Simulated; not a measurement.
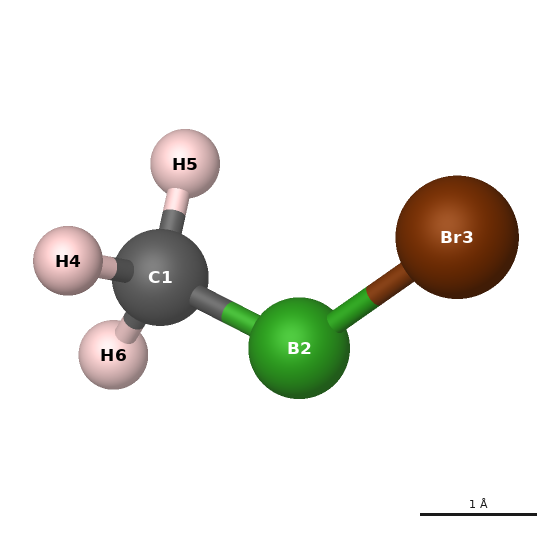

Numbered structure. The species is neutral and a spin doublet. Computed geometry: PBE0-D4/def2-TZVP optimisation. No frequency run is at hand to confirm it as a minimum.

Give these bond angles: B2–C1–H4, B2–C1–H5, B2–C1–H6, H4–C1–H5, H4–C1–H6, H5–C1–H6, C1–B2–Br3.

| angle | degrees |
| --- | --- |
| B2–C1–H4 | 106.3 |
| B2–C1–H5 | 113.4 |
| B2–C1–H6 | 112.9 |
| H4–C1–H5 | 107.1 |
| H4–C1–H6 | 106.6 |
| H5–C1–H6 | 109.9 |
| C1–B2–Br3 | 126.3 |

Timing: the calculation behind this (6 atoms in its input) took 21 s of wall time on 4 threads (processor not recorded). The program was a development build.
